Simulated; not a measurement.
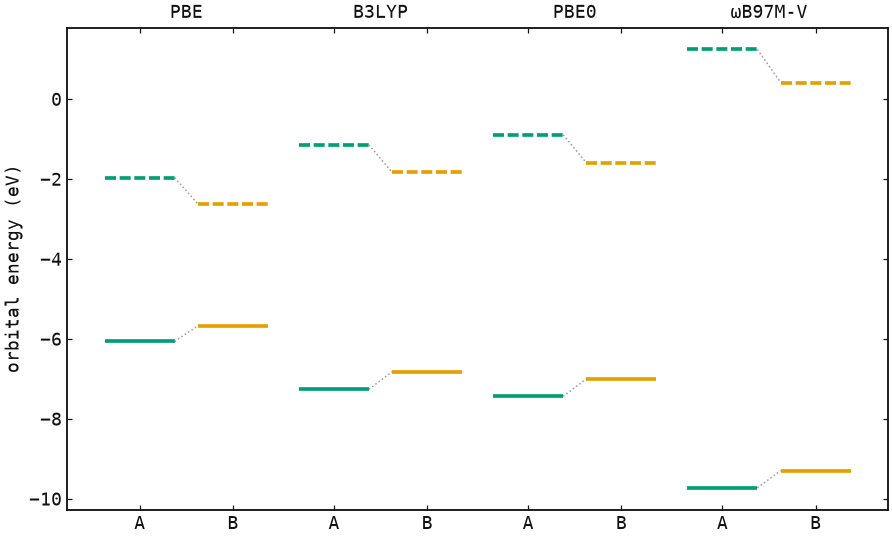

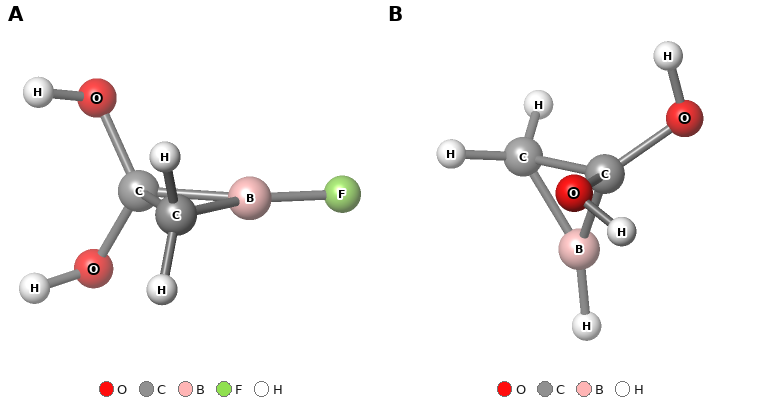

One change: A, C₂H₄BFO₂ (SMILES OC1(O)CB1F), becomes B, C₂H₅BO₂ (SMILES OC1(O)BC1). F on B is replaced by H. HOMO (solid) and LUMO (dashed) computed in def2-TZVPP at PBE0-D4/def2-TZVP geometries, both minima by their frequencies, gas phase. Empty levels above zero depend strongly on the basis.

### What does the change do to HOMO and LUMO?

PBE: the HOMO rises by 0.39 eV, the LUMO falls by 0.66 eV, and the separation goes from 4.10 to 3.05 eV. B3LYP: the HOMO rises by 0.44 eV, the LUMO falls by 0.69 eV, and the separation goes from 6.11 to 4.99 eV. PBE0: the HOMO rises by 0.44 eV, the LUMO falls by 0.70 eV, and the separation goes from 6.54 to 5.40 eV. ωB97M-V: the HOMO rises by 0.43 eV, the LUMO falls by 0.83 eV, and the separation goes from 10.97 to 9.71 eV.

### Do the functionals agree on the effect?

They agree on the direction for both levels; the HOMO shift lies between 0.39 and 0.44 eV and the LUMO shift between −0.83 and −0.66 eV, while the separations themselves differ by up to 6.9 eV between functionals.
